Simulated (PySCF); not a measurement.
The calculation's input:

```
{"job": {"kind": "epr", "basis": "pcH-1"}, "charge": 0, "multiplicity": 2}
B     -1.533484     2.412981    -0.576533
C     -0.316796     1.506736    -0.634931
C     -0.195667     0.141899    -0.272655
B      1.201613    -0.504894    -0.569842
C      2.464531    -0.122674     0.284028
C     -1.236543    -0.551042     0.286569
C     -1.150120    -1.971331     0.705871
H     -1.401972     3.544364    -0.857361
H     -2.596640     2.032517    -0.262413
H      0.609679     1.931325    -1.012734
H      1.326939    -1.233784    -1.482259
H      2.964368    -1.016367     0.656738
H      3.199814     0.377435    -0.346860
H      2.258819     0.526007     1.131735
H     -2.179426    -0.056964     0.470595
H     -1.953704    -2.550420     0.247121
H     -0.190659    -2.405717     0.433775
H     -1.279512    -2.053753     1.787501
```

Launched as:

```sh
OMP_NUM_THREADS=1 python probes_run.py task.json out
```

Geometry: GFN2-xTB.

These are results of UKS B3LYP, pcH-1 on B C H, non-relativistic, mean-field spin-orbit, GIAO (PySCF 2.14.0, density-fitted response routines), not measurements.

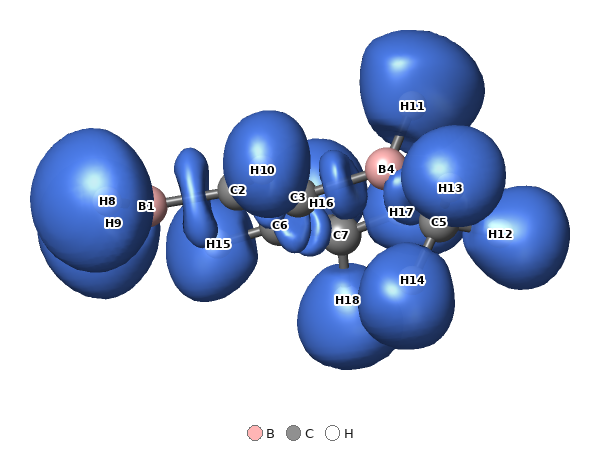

C$_{5}$H$_{11}$B$_{2}$ (SMILES B/C=C(/BC)[CH]C) (doublet). Isosurface of the ELF at 0.85 (blue), seen from one side. Core shells and regions of very low density are left out.

**What do the ELF domains correspond to?**

The surface consists of three regions between bonded B–C atoms (shared pairs), three regions between bonded C–C atoms (shared pairs) and eleven regions around hydrogen nuclei.

Values along some short contacts:
C–C (1.37 Å): the ELF peaks at about 0.95 between the atoms: a covalent bond. C–B (1.52 Å): the ELF peaks at about 0.95 between the atoms; localised, covalent bonding.

The PySCF run behind this (18 atoms in its input) took 71 s of wall time on one thread of Arm Neoverse V1, with a peak memory of 0.97 GiB. The host was shared with other jobs, which can slow a run.
